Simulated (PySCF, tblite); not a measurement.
# C4H8O: deprotonation, NMR shifts, part 2 of 4

tblite 0.8.0 and PySCF 2.14.0. Atoms count from 0.

### 9 Optimising the geometry at PBE0-D3(BJ)/ma-def2-SVP

This step treats C₄H₇O−, `CC/C=C/[O-]`.

Job settings and geometry (Å):

```
{"job": {"xc": "PBE0", "basis": "ma-def2-SVP", "d3": "d3bj", "grid": 1, "kind": "geom"}, "charge": -1, "multiplicity": 1}
C     -1.468221     0.304057     0.996356
C     -0.640318    -0.418397    -0.081090
C      0.834770    -0.306102     0.140212
C      1.662614     0.431755    -0.642725
O      2.906939     0.616775    -0.546525
H     -2.542853     0.208117     0.813445
H     -1.248171    -0.113113     1.978670
H     -1.210709     1.361716     1.012760
H     -0.890440     0.014318    -1.056800
H     -0.966269    -1.473049    -0.097575
H      1.233050    -0.825594     1.005153
H      1.134040     0.935475    -1.514495
```

Log:

```text
step   0  E = -231.43532208  max force = 0.023641
step   1  E = -231.43724941  max force = 0.002559
step   2  E = -231.43728634  max force = 0.000170
step   3  E = -231.43728988  max force = 0.000124
optimisation converged
```

It took 14 s on 1 thread of Arm Neoverse V2, shared host; peak memory 0.48 GiB.

Step by step:

```csv
step,energy from step 0 (eV),largest force component (eV/Å)
0,0.0000,1.2157
1,-0.0524,0.1316
2,-0.0535,0.0087
3,-0.0535,0.0064
```

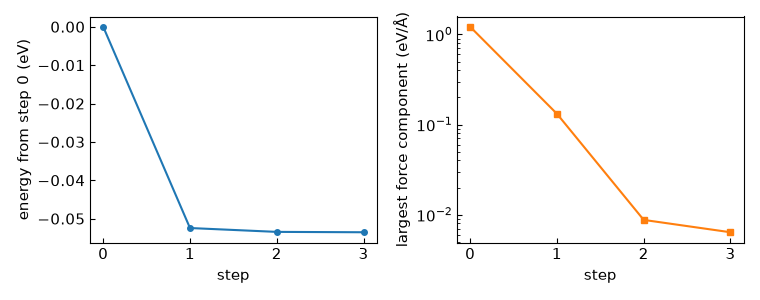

Energy and force, step by step.

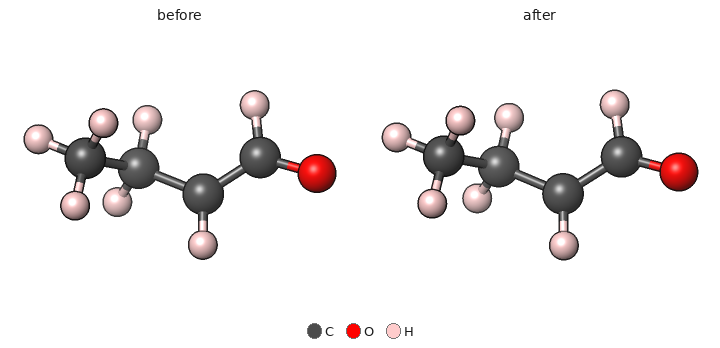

Before and after, at one scale.

Close pairs (by a distance rule), those that changed most:

```csv
bond,before (Å),after (Å),change (Å)
C2–C3,1.357,1.388,+0.030
C2–H10,1.085,1.100,+0.015
C0–H5,1.094,1.108,+0.014
C0–H7,1.089,1.103,+0.014
C0–H6,1.090,1.104,+0.014
C1–H8,1.096,1.108,+0.012
C1–H9,1.104,1.114,+0.010
C0–C1,1.539,1.534,-0.004
```

The next job starts from the end point, and lists it.

```csv
at the end point,value
point group (found at 0.08 Å tolerance),C1
"rotational constants (GHz, main isotopes)","19.252, 2.192, 2.160"
```

### 10 Harmonic vibrations (C4H7O−, CC/C=C/[O-], multiplicity 1): PBE0-D3(BJ)/ma-def2-SVP

Job settings and geometry (Å):

```
{"job": {"xc": "PBE0", "basis": "ma-def2-SVP", "d3": "d3bj", "grid": 2, "kind": "hessian"}, "charge": -1, "multiplicity": 1}
C     -1.499261     0.298342     0.989176
C     -0.626828    -0.397716    -0.063844
C      0.847284    -0.311745     0.167817
C      1.698830     0.424118    -0.643794
O      2.942623     0.609648    -0.574571
H     -2.582927     0.180311     0.788517
H     -1.298289    -0.110391     1.994479
H     -1.266619     1.375452     1.029332
H     -0.849794     0.052419    -1.051433
H     -0.980440    -1.451676    -0.137839
H      1.274567    -0.846053     1.028688
H      1.145689     0.921965    -1.505098
```

Log:

```text
coarse grid: 9776 points
cycle   1  E = -231.2231481184  dE =  4.132e-01  |g| = 8.331e-01  |ddm| = 3.911e+00
cycle   2  E = -227.0991921415  dE =  4.124e+00  |g| = 2.857e+00  |ddm| = 6.609e+02
cycle   3  E = -231.3282312413  dE = -4.229e+00  |g| = 4.576e-01  |ddm| = 6.604e+02
cycle   4  E = -231.3767906649  dE = -4.856e-02  |g| = 2.792e-01  |ddm| = 3.090e+00
cycle   5  E = -231.3959992027  dE = -1.921e-02  |g| = 8.030e-02  |ddm| = 1.527e+00
cycle   6  E = -231.3972926802  dE = -1.293e-03  |g| = 4.260e-02  |ddm| = 3.298e-01
cycle   7  E = -231.3977140733  dE = -4.214e-04  |g| = 7.052e-03  |ddm| = 2.005e-01
cycle   8  E = -231.3977262114  dE = -1.214e-05  |g| = 3.122e-03  |ddm| = 7.714e-02
cycle   9  E = -231.3977282199  dE = -2.009e-06  |g| = 7.639e-04  |ddm| = 3.507e-02
final grid: 93648 points
cycle  10  E = -231.4372715817  dE = -6.843e-06  |g| = 1.023e-02  |ddm| = 1.490e-01
cycle  11  E = -231.4371997517  dE =  7.183e-05  |g| = 2.083e-02  |ddm| = 1.834e-01
cycle  12  E = -231.4372939169  dE = -9.417e-05  |g| = 1.949e-03  |ddm| = 1.664e-01
cycle  13  E = -231.4372948660  dE = -9.491e-07  |g| = 1.416e-04  |ddm| = 1.872e-02
cycle  14  E = -231.4372948716  dE = -5.609e-09  |g| = 2.464e-05  |ddm| = 1.178e-03
cycle  15  E = -231.4372948718  dE = -1.895e-10  |g| = 1.007e-05  |ddm| = 1.884e-04
cycle  16  E = -231.4372948718  dE = -2.865e-11  |g| = 2.599e-06  |ddm| = 4.500e-05
converged SCF energy = -231.4372948718

mode    cm-1
  1      93.6
  2     211.3
  3     225.0
  4     347.0
  5     410.9
  6     573.5
  7     691.2
  8     764.0
  9     898.3
 10     972.0
 11    1013.7
 12    1069.7
 13    1139.3
 14    1212.3
 15    1256.8
 16    1317.2
 17    1347.9
 18    1358.1
 19    1420.3
 20    1433.0
 21    1449.9
 22    1466.9
 23    1684.6
 24    2695.0
 25    2918.0
 26    2993.7
 27    3025.1
 28    3087.8
 29    3121.2
 30    3128.1
ZPE 259.144  H(298)-E 277.257  G(298)-E 183.211 kJ/mol  S 315.43 J/(mol K)
```

Run time: 3 min. Hardware: 1 thread of Arm Neoverse V2, shared host; peak memory 1.8 GiB.

Zero-point energy 259.14 kJ/mol (xTB gave 254.51).

### 11 Single point (C₄H₇O−, CC/C=C/[O-], multiplicity 1): wB97X-D3(BJ)/ma-def2-TZVP

Geometry: PBE0-D3(BJ)/ma-def2-SVP.

Settings changed since step 10:

```diff
@@ -1,2 +1,2 @@
-{"job": {"xc": "PBE0", "basis": "ma-def2-SVP", "d3": "d3bj", "grid": 2, "kind": "hessian"}, "charge": -1, "multiplicity": 1}
+{"job": {"kind": "sp", "xc": "wB97X", "basis": "ma-def2-TZVP", "d3": "d3bj", "grid": 2}, "charge": -1, "multiplicity": 1}
 C     -1.499261     0.298342     0.989176
```

Log:

```text
coarse grid: 9776 points
cycle   1  E = -231.8894635646  dE =  5.831e-01  |g| = 8.662e-01  |ddm| = 2.431e+00
cycle   2  E = -231.7092644276  dE =  1.802e-01  |g| = 1.345e+00  |ddm| = 2.017e+02
cycle   3  E = -232.0546132215  dE = -3.453e-01  |g| = 1.067e-01  |ddm| = 1.936e+02
cycle   4  E = -232.0571146246  dE = -2.501e-03  |g| = 6.075e-02  |ddm| = 3.709e+00
cycle   5  E = -232.0580742255  dE = -9.596e-04  |g| = 8.903e-03  |ddm| = 1.810e+00
cycle   6  E = -232.0581332132  dE = -5.899e-05  |g| = 4.710e-03  |ddm| = 7.962e-01
cycle   7  E = -232.0581469819  dE = -1.377e-05  |g| = 1.626e-03  |ddm| = 2.911e-01
cycle   8  E = -232.0581502597  dE = -3.278e-06  |g| = 4.752e-04  |ddm| = 1.290e-01
final grid: 93648 points
cycle   9  E = -232.0477785306  dE = -3.636e-05  |g| = 4.497e-03  |ddm| = 4.882e-02
cycle  10  E = -232.0477767436  dE =  1.787e-06  |g| = 5.635e-03  |ddm| = 2.144e-02
cycle  11  E = -232.0477822467  dE = -5.503e-06  |g| = 4.706e-04  |ddm| = 1.686e-02
cycle  12  E = -232.0477822993  dE = -5.264e-08  |g| = 2.095e-04  |ddm| = 1.882e-03
cycle  13  E = -232.0477823133  dE = -1.395e-08  |g| = 3.665e-05  |ddm| = 1.549e-03
cycle  14  E = -232.0477823151  dE = -1.807e-09  |g| = 1.460e-05  |ddm| = 1.154e-03
converged SCF energy = -232.0477823151
```

Run time: 8.5 s. Hardware: 1 thread of Arm Neoverse V2, shared host; peak memory 0.71 GiB.

### 12 Single point (C₄H₈O): wB97X-D3(BJ)/ma-def2-TZVP in toluene

Geometry: PBE0-D3(BJ)/ma-def2-SVP.

Job settings and geometry (Å):

```
{"job": {"kind": "sp", "xc": "wB97X", "basis": "ma-def2-TZVP", "d3": "d3bj", "grid": 2, "solvent": "toluene"}, "charge": 0, "multiplicity": 1}
C     -1.315547     0.492601     0.904046
C     -0.654886    -0.606491     0.085314
C      0.866358    -0.626632     0.218618
C      1.525083     0.590215    -0.364345
O      2.407519     1.219640     0.157688
H     -2.410595     0.463555     0.803392
H     -1.075144     0.391867     1.974165
H     -0.981052     1.493687     0.587480
H     -0.925632    -0.494742    -0.979674
H     -1.048317    -1.589430     0.390354
H      1.189045    -0.735492     1.266004
H      1.273471    -1.489666    -0.341158
H      1.140776     0.892725    -1.376441
```

Log:

```text
final grid: 99016 points
cycle   1  E = -232.6516695184  dE = -2.593e-04  |g| = 2.143e-02  |ddm| = 1.209e-01
cycle   2  E = -232.6516368782  dE =  3.264e-05  |g| = 2.740e-02  |ddm| = 3.547e-02
cycle   3  E = -232.6517615063  dE = -1.246e-04  |g| = 1.580e-03  |ddm| = 1.343e-02
cycle   4  E = -232.6517631963  dE = -1.690e-06  |g| = 5.250e-04  |ddm| = 8.230e-03
cycle   5  E = -232.6517633257  dE = -1.293e-07  |g| = 1.819e-04  |ddm| = 1.484e-03
cycle   6  E = -232.6517633384  dE = -1.278e-08  |g| = 4.281e-05  |ddm| = 3.847e-04
cycle   7  E = -232.6517633396  dE = -1.160e-09  |g| = 1.044e-05  |ddm| = 2.460e-04
converged SCF energy = -232.6517633396
```

It took 8.7 s on 1 thread of Arm Neoverse V2, shared host; peak memory 0.81 GiB.

### 13 Single point (C4H7O−, CC/C=C/[O-], multiplicity 1): wB97X-D3(BJ)/ma-def2-TZVP in toluene

Geometry: PBE0-D3(BJ)/ma-def2-SVP.

Job settings and geometry (Å):

```
{"job": {"kind": "sp", "xc": "wB97X", "basis": "ma-def2-TZVP", "d3": "d3bj", "grid": 2, "solvent": "toluene"}, "charge": -1, "multiplicity": 1}
C     -1.499261     0.298342     0.989176
C     -0.626828    -0.397716    -0.063844
C      0.847284    -0.311745     0.167817
C      1.698830     0.424118    -0.643794
O      2.942623     0.609648    -0.574571
H     -2.582927     0.180311     0.788517
H     -1.298289    -0.110391     1.994479
H     -1.266619     1.375452     1.029332
H     -0.849794     0.052419    -1.051433
H     -0.980440    -1.451676    -0.137839
H      1.274567    -0.846053     1.028688
H      1.145689     0.921965    -1.505098
```

Log:

```text
final grid: 93648 points
cycle   1  E = -232.1028083981  dE = -1.204e-03  |g| = 2.773e-02  |ddm| = 1.532e+00
cycle   2  E = -232.1028870408  dE = -7.864e-05  |g| = 2.996e-02  |ddm| = 3.164e-01
cycle   3  E = -232.1030477414  dE = -1.607e-04  |g| = 4.989e-03  |ddm| = 7.893e-02
cycle   4  E = -232.1030608433  dE = -1.310e-05  |g| = 2.246e-03  |ddm| = 7.249e-02
cycle   5  E = -232.1030646859  dE = -3.843e-06  |g| = 5.159e-04  |ddm| = 4.231e-02
cycle   6  E = -232.1030650213  dE = -3.353e-07  |g| = 1.770e-04  |ddm| = 1.242e-02
cycle   7  E = -232.1030650548  dE = -3.350e-08  |g| = 7.116e-05  |ddm| = 6.488e-03
cycle   8  E = -232.1030650578  dE = -3.006e-09  |g| = 1.792e-05  |ddm| = 1.623e-03
converged SCF energy = -232.1030650578
```

It took 8.4 s on 1 thread of Arm Neoverse V2, shared host; peak memory 0.8 GiB.

### 14 Single point (C₄H₈O): wB97X-D3(BJ)/ma-def2-TZVP in N,N-dimethylformamide

Geometry: PBE0-D3(BJ)/ma-def2-SVP.

Job settings and geometry (Å):

```
{"job": {"kind": "sp", "xc": "wB97X", "basis": "ma-def2-TZVP", "d3": "d3bj", "grid": 2, "solvent": "N,N-dimethylformamide"}, "charge": 0, "multiplicity": 1}
C     -1.315547     0.492601     0.904046
C     -0.654886    -0.606491     0.085314
C      0.866358    -0.626632     0.218618
C      1.525083     0.590215    -0.364345
O      2.407519     1.219640     0.157688
H     -2.410595     0.463555     0.803392
H     -1.075144     0.391867     1.974165
H     -0.981052     1.493687     0.587480
H     -0.925632    -0.494742    -0.979674
H     -1.048317    -1.589430     0.390354
H      1.189045    -0.735492     1.266004
H      1.273471    -1.489666    -0.341158
H      1.140776     0.892725    -1.376441
```

Log:

```text
final grid: 99016 points
cycle   1  E = -232.6557183298  dE = -1.086e-03  |g| = 3.948e-02  |ddm| = 2.336e-01
cycle   2  E = -232.6556967506  dE =  2.158e-05  |g| = 4.731e-02  |ddm| = 8.617e-02
cycle   3  E = -232.6560718241  dE = -3.751e-04  |g| = 4.265e-03  |ddm| = 2.429e-02
cycle   4  E = -232.6560851796  dE = -1.336e-05  |g| = 9.903e-04  |ddm| = 2.829e-02
cycle   5  E = -232.6560856738  dE = -4.941e-07  |g| = 3.617e-04  |ddm| = 3.216e-03
cycle   6  E = -232.6560857289  dE = -5.509e-08  |g| = 8.277e-05  |ddm| = 8.012e-04
cycle   7  E = -232.6560857340  dE = -5.103e-09  |g| = 1.793e-05  |ddm| = 5.263e-04
converged SCF energy = -232.6560857340
```

Run time: 8.5 s. Hardware: 1 thread of Arm Neoverse V2, shared host; peak memory 0.81 GiB.

### 15 Single point (C₄H₇O−, CC/C=C/[O-], multiplicity 1): wB97X-D3(BJ)/ma-def2-TZVP in N,N-dimethylformamide

Geometry: PBE0-D3(BJ)/ma-def2-SVP.

Job settings and geometry (Å):

```
{"job": {"kind": "sp", "xc": "wB97X", "basis": "ma-def2-TZVP", "d3": "d3bj", "grid": 2, "solvent": "N,N-dimethylformamide"}, "charge": -1, "multiplicity": 1}
C     -1.499261     0.298342     0.989176
C     -0.626828    -0.397716    -0.063844
C      0.847284    -0.311745     0.167817
C      1.698830     0.424118    -0.643794
O      2.942623     0.609648    -0.574571
H     -2.582927     0.180311     0.788517
H     -1.298289    -0.110391     1.994479
H     -1.266619     1.375452     1.029332
H     -0.849794     0.052419    -1.051433
H     -0.980440    -1.451676    -0.137839
H      1.274567    -0.846053     1.028688
H      1.145689     0.921965    -1.505098
```

Log:

```text
final grid: 93648 points
cycle   1  E = -232.1441268885  dE = -4.252e-03  |g| = 4.885e-02  |ddm| = 2.138e+00
cycle   2  E = -232.1445982574  dE = -4.714e-04  |g| = 4.841e-02  |ddm| = 5.322e-01
cycle   3  E = -232.1450401000  dE = -4.418e-04  |g| = 1.074e-02  |ddm| = 1.027e-01
cycle   4  E = -232.1451121604  dE = -7.206e-05  |g| = 4.685e-03  |ddm| = 1.465e-01
cycle   5  E = -232.1451282623  dE = -1.610e-05  |g| = 1.046e-03  |ddm| = 6.118e-02
cycle   6  E = -232.1451297437  dE = -1.481e-06  |g| = 3.655e-04  |ddm| = 1.213e-02
cycle   7  E = -232.1451299000  dE = -1.562e-07  |g| = 1.459e-04  |ddm| = 7.848e-03
cycle   8  E = -232.1451299141  dE = -1.416e-08  |g| = 4.133e-05  |ddm| = 1.530e-03
cycle   9  E = -232.1451299159  dE = -1.818e-09  |g| = 1.158e-05  |ddm| = 4.713e-04
converged SCF energy = -232.1451299159
```

Run time: 8.9 s. Hardware: 1 thread of Arm Neoverse V2, shared host; peak memory 0.8 GiB.

### 16 Relaxing the molecule with GFN2-xTB

This step treats C₄H₇O−, `CCC[C-]=O`.

Job settings and geometry (Å):

```
{"job": {"kind": "relax", "xc": "GFN2-xTB", "basis": "xTB"}, "charge": -1, "multiplicity": 1}
C     -1.299300     0.486500     0.898800
C     -0.665600    -0.597800     0.062300
C      0.883800    -0.634200     0.221800
C      1.522600     0.604800    -0.384900
O      2.404300     1.215800     0.169000
H     -2.421600     0.461800     0.794600
H     -1.074700     0.397700     1.963200
H     -0.969600     1.502700     0.592500
H     -0.916600    -0.501600    -0.980900
H     -1.057700    -1.592100     0.395700
H      1.182100    -0.739500     1.259100
H      1.265000    -1.496400    -0.341300
```

Log:

```text
step      E/eV     max force
  0    -442.57511    6.921
  1    -442.82351    3.943
  2    -443.02743    1.882
  3    -443.09595    1.133
  4    -443.11293    0.356
  5    -443.12039    0.196
  6    -443.12323    0.230
  7    -443.12752    0.180
  8    -443.12872    0.097
  9    -443.12966    0.105
 10    -443.13059    0.114
 11    -443.13159    0.116
 12    -443.13233    0.068
 13    -443.13296    0.071
 14    -443.13368    0.086
 15    -443.13451    0.102
 16    -443.13524    0.070
 17    -443.13574    0.055
 18    -443.13610    0.050
 19    -443.13639    0.055
 20    -443.13663    0.038
 21    -443.13681    0.034
 22    -443.13697    0.034
 23    -443.13713    0.041
 24    -443.13728    0.030
 25    -443.13743    0.032
 26    -443.13757    0.037
 27    -443.13773    0.038
 28    -443.13788    0.034
 29    -443.13800    0.030
 30    -443.13811    0.029
 31    -443.13825    0.034
 32    -443.13842    0.048
 33    -443.13863    0.048
 34    -443.13883    0.035
 35    -443.13899    0.032
 36    -443.13910    0.028
 37    -443.13917    0.022
 38    -443.13923    0.022
 39    -443.13927    0.024
 40    -443.13929    0.014
 41    -443.13931    0.012
 42    -443.13933    0.026
 43    -443.13935    0.028
 44    -443.13939    0.023
 45    -443.13942    0.015
 46    -443.13944    0.012
 47    -443.13945    0.013
 48    -443.13946    0.013
 49    -443.13947    0.008
```

Relaxation path: (not every step is listed)

```csv
step,energy from step 0 (eV),largest force (eV/Å)
0,0.0000,6.9205
1,-0.2484,3.9430
2,-0.4523,1.8815
3,-0.5208,1.1334
4,-0.5378,0.3558
5,-0.5453,0.1965
6,-0.5481,0.2297
7,-0.5524,0.1802
8,-0.5536,0.0969
11,-0.5565,0.1155
14,-0.5586,0.0860
17,-0.5606,0.0547
20,-0.5615,0.0381
23,-0.5620,0.0411
26,-0.5625,0.0370
29,-0.5629,0.0305
32,-0.5633,0.0483
35,-0.5639,0.0318
38,-0.5641,0.0220
41,-0.5642,0.0121
44,-0.5643,0.0234
45,-0.5643,0.0146
46,-0.5643,0.0121
47,-0.5643,0.0128
48,-0.5643,0.0128
49,-0.5644,0.0082
```

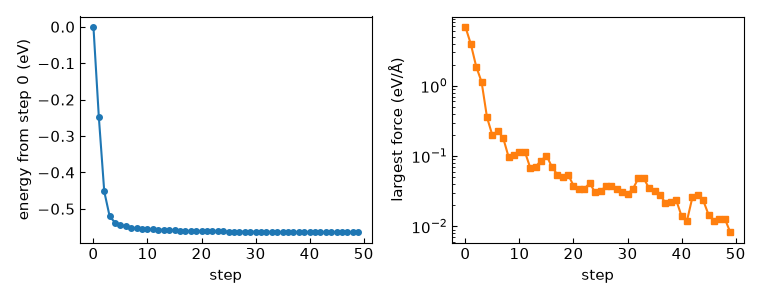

Energy and force, step by step.

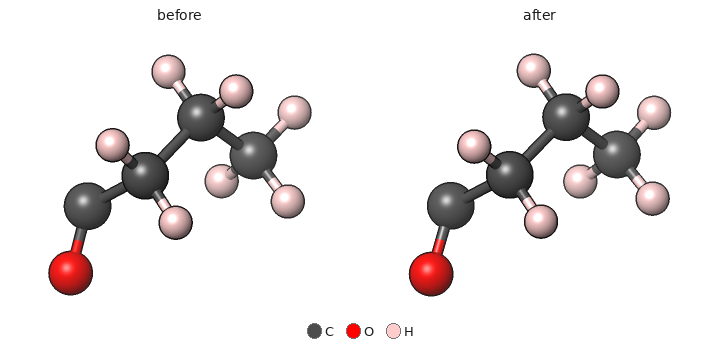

The geometry before (left) and after (right).

Distances of close pairs at the start and the end, largest changes first:

```csv
bond,before (Å),after (Å),change (Å)
C2–C3,1.520,1.649,+0.129
C3–O4,1.207,1.263,+0.056
C1–C2,1.558,1.523,-0.035
C0–H5,1.127,1.093,-0.034
C0–H7,1.111,1.088,-0.024
C2–H10,1.084,1.102,+0.018
C1–H8,1.077,1.095,+0.018
C1–H9,1.120,1.104,-0.015
```

The final coordinates are the input of the step that follows.

### 17 Infrared spectrum with GFN2-xTB

Job settings and geometry (Å):

```
{"job": {"kind": "ir", "xc": "GFN2-xTB", "basis": "xTB"}, "charge": -1, "multiplicity": 1}
C     -1.308962     0.480179     0.894526
C     -0.668649    -0.652298     0.100183
C      0.848569    -0.607573     0.223217
C      1.446817     0.781584    -0.434316
O      2.490012     1.145707     0.177097
H     -2.390800     0.522165     0.742854
H     -1.112234     0.356759     1.959438
H     -0.864306     1.419075     0.572884
H     -0.937511    -0.538075    -0.954995
H     -1.079363    -1.617608     0.444760
H      1.145534    -0.743835     1.275971
H      1.283593    -1.438340    -0.351789
```

Log:

```text
mode    cm-1     km/mol
  1      49.8      1.09
  2     107.3      6.30
  3     189.8      3.45
  4     267.7      0.76
  5     377.6      1.58
  6     459.1     16.37
  7     651.8    110.31
  8     746.8     63.47
  9     843.8     27.34
 10     939.8      4.34
 11     996.1      5.63
 12    1040.9     33.97
 13    1115.6      2.68
 14    1197.4      1.94
 15    1225.3      2.43
 16    1275.5     11.42
 17    1340.8     13.83
 18    1392.3      2.40
 19    1484.0      7.97
 20    1497.7     17.63
 21    1505.1      4.76
 22    1515.3     14.10
 23    1528.8    229.81
 24    2791.1    185.69
 25    2811.0    212.31
 26    2866.2    174.69
 27    2934.2     68.16
 28    2951.4    164.93
 29    2999.2     83.68
 30    3033.6     23.83
ZPE 252.022  H(298)-E 271.660  G(298)-E 174.028 kJ/mol  S 327.46 J/(mol K)
```

The strongest bands and the atoms that carry them (share of the mass-weighted mode):

```csv
cm⁻¹,km/mol,atoms
652,110.3,"C3 36 %, C2 26 %, H11 20 %"
1529,229.8,"C3 52 %, O4 37 %"
2791,185.7,H9 85 %
2811,212.3,H10 82 %
2866,174.7,H11 89 %
2934,68.2,H8 83 %
2951,164.9,H5 84 %
2999,83.7,H6 92 %
```

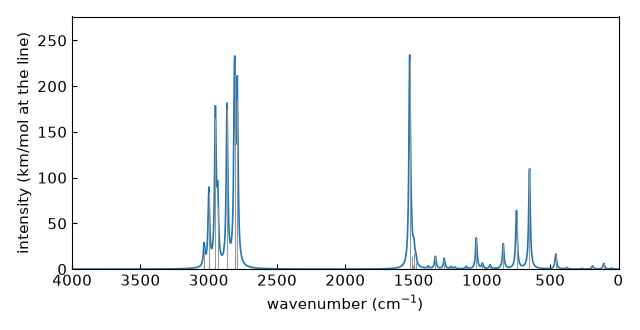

The infrared spectrum from these modes, unscaled. Lines are broadened to a width of 14 cm⁻¹ (Lorentzian).

[end of part 2 of 4]
